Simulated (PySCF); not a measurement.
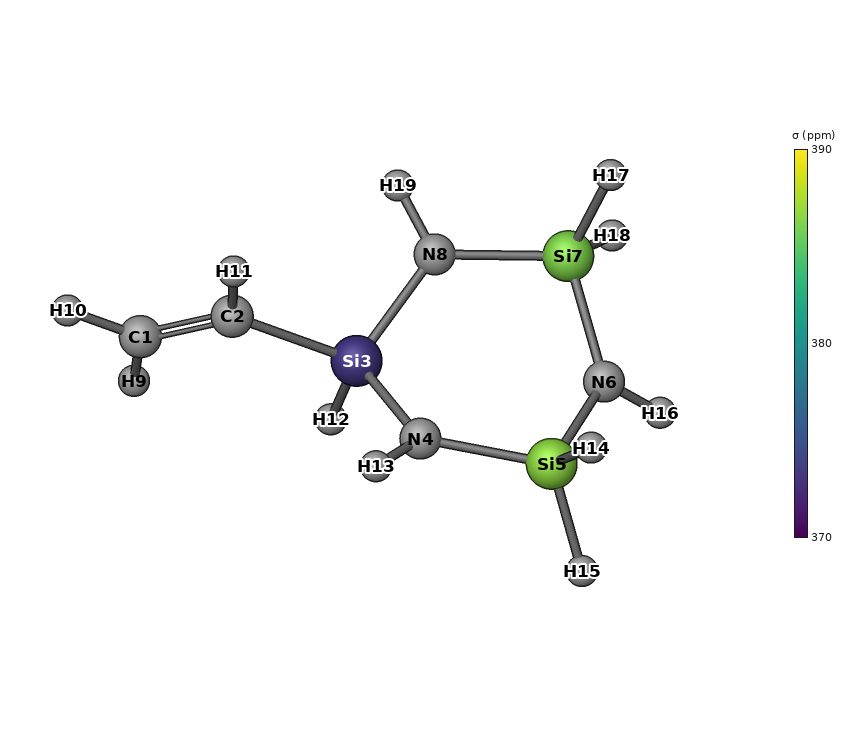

Atoms are coloured by their isotropic NMR shieldings (Si only, the others grey). The geometry was computed by an optimisation with PBE0-D3(BJ)/def2-SVP. No frequency run is at hand to confirm it as a minimum. Level of theory: GIAO PBE0/pcSseg-1 NMR shielding, non-relativistic, gas phase (PySCF 2.14.0).

List the isotropic NMR shieldings of the Si atoms.

```
atom  σ (ppm)
 Si3    373.3
 Si5    386.6
 Si7    386.2
```

The PBE0/pcSseg-1 NMR shielding run behind this (19 atoms in its input) took 33 s (wall time) on one thread of Arm Neoverse V2, with a peak memory of 1 GiB. The host was shared with other jobs.
